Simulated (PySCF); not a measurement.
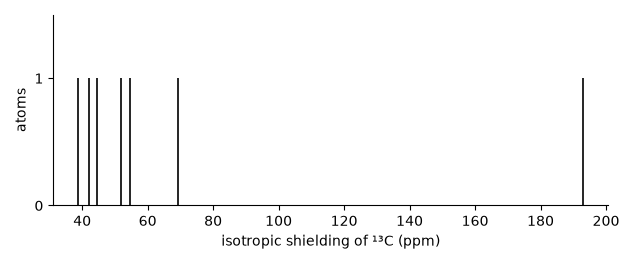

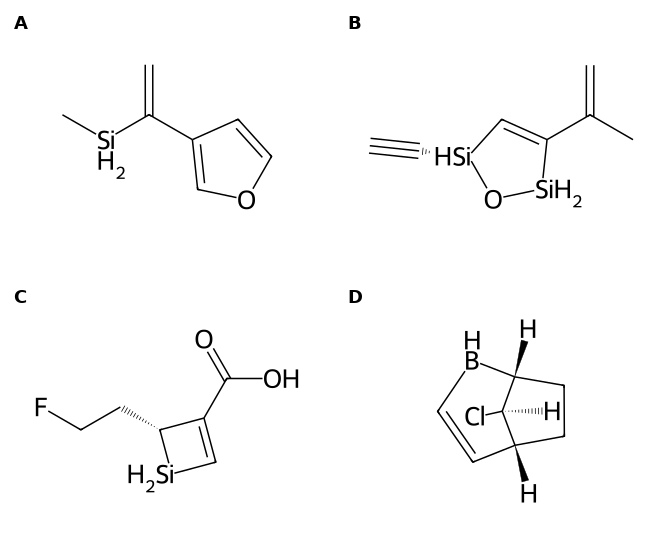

The sticks are computed shieldings of one of the molecules, for one fixed geometry (GFN2-xTB) with near-equal lines merged to their mean. Low shielding means a high chemical shift. Method: GIAO PBE0/pcSseg-1 NMR shielding, non-relativistic, gas phase (PySCF 2.14.0).

Question: Which molecule gives this pattern?

Answer: A, `C=C([SiH2]C)c1ccoc1`. Its 7 C atoms give lines at 38.8, 42.0, 44.4, 52.0, 54.6, 69.4, 192.9 ppm.

The geometry is semi-empirical. Around B, Si such bond lengths and angles can be off by a tenth of an ångström or more and by several degrees, and values that hang on the shape move with them.

Time and hardware: 4 timed runs behind this (PBE0/pcSseg-1 NMR shielding; inputs of 19 to 20 atoms) took 71 to 92 s of wall time each, on one thread of Arm Neoverse N1. The hosts were shared with other jobs, which can slow a run.
